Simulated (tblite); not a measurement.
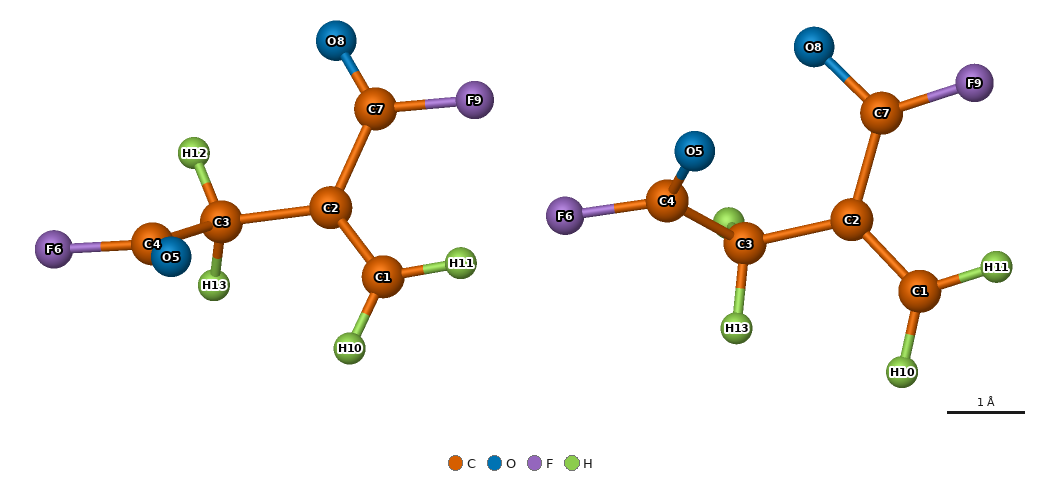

Two geometries of C5H4F2O2, drawn at one scale. One is the start of a relaxation, the other its converged end. The picture is a ball-and-stick view, seen face on.

The calculation used GFN2-xTB geometry optimisation, gas phase (tblite). 

Q: Which geometry has the lower energy?

A: The left one is the relaxed one. Over 147 geometry steps the energy falls by 85.2 kJ/mol. The largest move after the best rigid fit is that of O5, 1.42 Å. By element the largest moves are O 1.42 Å, H 1.08 Å, F 0.61 Å, C 0.60 Å. Among the contacts that change: C7–O8 1.267 → 1.185 Å, C4–O5 1.255 → 1.177 Å, C7–F9 1.334 → 1.358 Å, C3–H13 1.118 → 1.095 Å. Among the angles between lasting bonds that change: C2–C7–O8 116.8° → 128.1°, C2–C7–F9 123.7° → 112.5°, C3–C4–O5 120.0° → 130.6°. Among other motions, groups turn about C2–C3 by about 70°.
